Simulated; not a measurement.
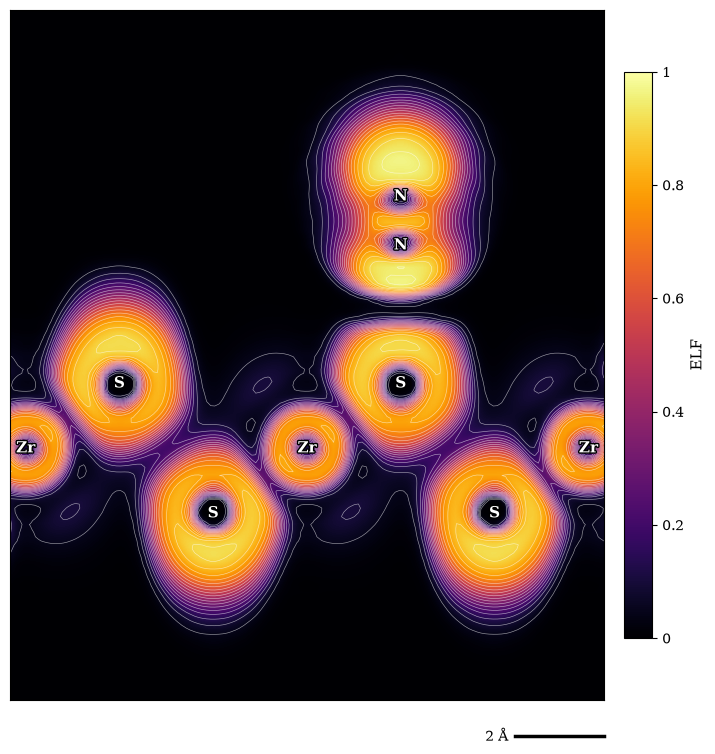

*Zr$_{2}$S$_{4}$N (slab). Electron localisation function on the (110) plane of the calculation cell, a cut from vacuum to vacuum.*

A point of a scan over the structure, not its minimum; not relaxed (largest force 0.3 eV/Å); PAW files of the earlier set (soft_1).

Level of theory: DFT PBE+D3(BJ), scalar-relativistic, plane waves, PAW.

Q: What do the fields say about this system?

A:
- The plane passes through Zr, S and N nuclei.
- N–N (1.10 Å): the ELF peaks at about 0.85 between the atoms (inside overlapping PAW spheres, so only a guide): a multiple bond.
- Zr–S (2.56 Å): the ELF peaks at about 0.85 in the valence shell of S, 0.8 Å from its nucleus, and is about 0.40 at the midpoint.
- The ELF also peaks beside N, away from the bonds: lone-pair regions.
- The features right at Zr lie inside the PAW spheres, where the map follows smoothed inner orbitals and isn't to be read closely.

Cost: the PBE+D3(BJ) single point behind this (14 atoms in its input) needed 16 s (wall time) on one thread of AMD EPYC 9R45 (Zen 5), with a peak memory of 1.1 GiB. The host was shared with other jobs. The program was a development build.
